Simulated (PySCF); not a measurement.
```xyz
5
charge 0, multiplicity 1
F    -0.5674   -0.6174   -1.0808
C    -0.1092   -0.0018   -0.0096
F    -0.6009   -0.5889    1.0626
F    -0.5096    1.2531   -0.0319
Br    1.8206   -0.0789    0.0219
```

Describe the molecule in this file.

Formula CBrF₃. As SMILES it reads `FC(F)(F)Br`. Among its groups: C–F bond, C–Br bond. This geometry has C3v symmetry. Coordination: 1 C tetrahedral.

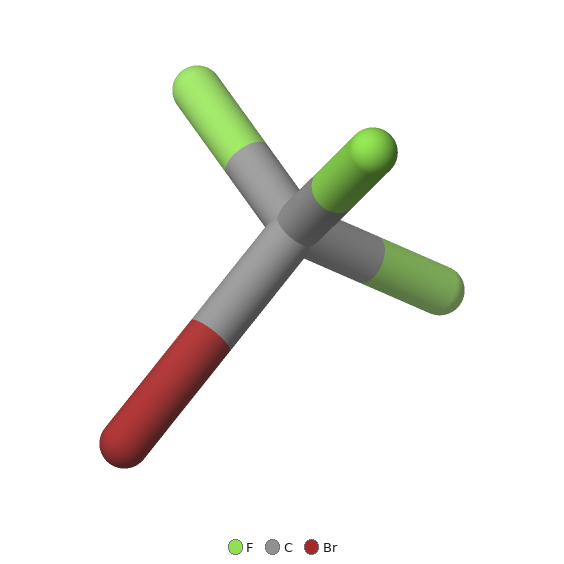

Figure made from data computed with PySCF.

The PySCF run behind this (5 atoms in its input) took 3.3 min (wall time) on one thread of Arm Neoverse V1, with a peak memory of 1.8 GiB. The host was shared, so the time is rough.
